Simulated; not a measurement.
# BFH2OS: atomisation energy

How much energy holds BFH2OS together? Wanted for BFH2OS: an atomisation energy. SMILES: OB(F)S.

Computed with an electronic-structure code through its Python package. Level of theory: r2SCAN0/def2-TZVPP.

## Step 1: The structure

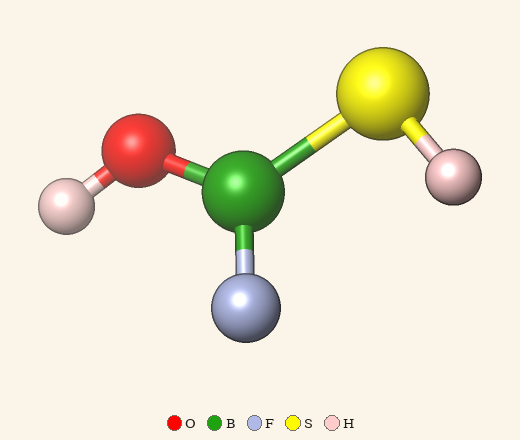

The starting structure, viewed from a chosen angle; oxygen red, boron green, fluorine light blue, sulfur yellow, hydrogen pink.

The script reads bfh2os.xyz:

```xyz
6

O     1.26218    0.66129   -0.15446
B     0.13271   -0.02148   -0.00541
F     0.16596   -1.35365    0.14975
S    -1.45789    0.81901   -0.00868
H     2.08512    0.17059   -0.14762
H    -2.18808   -0.27576    0.16642
```

## Step 2: The code

tae.py reads:

```python
'''Atomisation energy of BFH2OS at the given geometry.'''

from collections import Counter

import dft


def energy(molecule, charge=0, unpaired=0):
    calc = molecule.calculation().basis(gaussian='def2-TZVPP').functional('r2scan0')
    if charge:
        calc = calc.charge(charge)
    if unpaired:
        calc = calc.spin('collinear', total=unpaired)
    report = calc.run(threads=1).report
    if report['published_state_doubts']:
        print('  doubts:', report['published_state_doubts'])
    return report['free_energy_ev']


def main() -> None:
    mol = dft.Crystal.molecule_from_extxyz('bfh2os.xyz')

    # unpaired electrons of the ground-state atoms
    unpaired = {'O': 2, 'B': 1, 'F': 1, 'S': 2, 'H': 1}
    counts = Counter(site.symbol for site in mol.cartesian_sites)
    atom_energy = {s: energy(dft.Crystal.molecule().atom(s, (0, 0, 0)), 0, unpaired[s]) for s in counts}
    whole = energy(mol, 0, 0)
    for s, e in atom_energy.items():
        print(f'{s:2s} x{counts[s]}  {e:14.5f} eV')
    print(f'BFH2OS: {whole:.5f} eV')
    split = sum(counts[s] * e for s, e in atom_energy.items()) - whole
    print(f'atomisation energy (no zero-point term): {96.485332 * split:.1f} kJ/mol, {split / sum(counts.values()):.3f} eV an atom')


if __name__ == '__main__':
    main()
```

## Step 3: The run

Run with:

```console
$ python tae.py
```

The log of the run:

```text
O  x1     -2042.38751 eV
B  x1      -670.45963 eV
F  x1     -2713.54478 eV
S  x1    -10832.40327 eV
H  x2       -13.60215 eV
BFH2OS: -16310.77411 eV
atomisation energy (no zero-point term): 2390.4 kJ/mol, 4.129 eV an atom
```

It took 8.6 s on 1 thread of Arm Neoverse V2, shared host; peak memory 0.36 GiB.

## Step 4: The runs side by side

The 6 runs, in the order started:

```
run  system  unpaired or total moment  energy (eV)  <S²>  SCF cycles  CPU time (s)
  1       O                         2   -2042.3875  2.01          12          0.43
  2       B                         1    -670.4596  0.76          20          0.52
  3       F                         1   -2713.5448  0.75          12          0.42
  4       S                         2  -10832.4033  2.01          13          0.75
  5       H                         1     -13.6022  0.75           9          0.24
  6  BFH2OS                   not set  -16310.7741  0.00          17           5.8
```

Totals carry meaning only in balanced differences at one level of theory.

## Step 5: What came out

| quantity | value |
| --- | --- |
| atomisation energy, no zero point | 2390.4 kJ/mol |
| runs compared | 6 |

Zero-point motion and spin-orbit terms of the atoms are left out, and both would lower it. 2390.4 kJ/mol from the electronic energies, without the zero-point term. The geometry is a force-field or estimated start, not a minimum of this method, and the basis set is short of its limit. All parts are taken at fixed geometry, without zero-point energy.
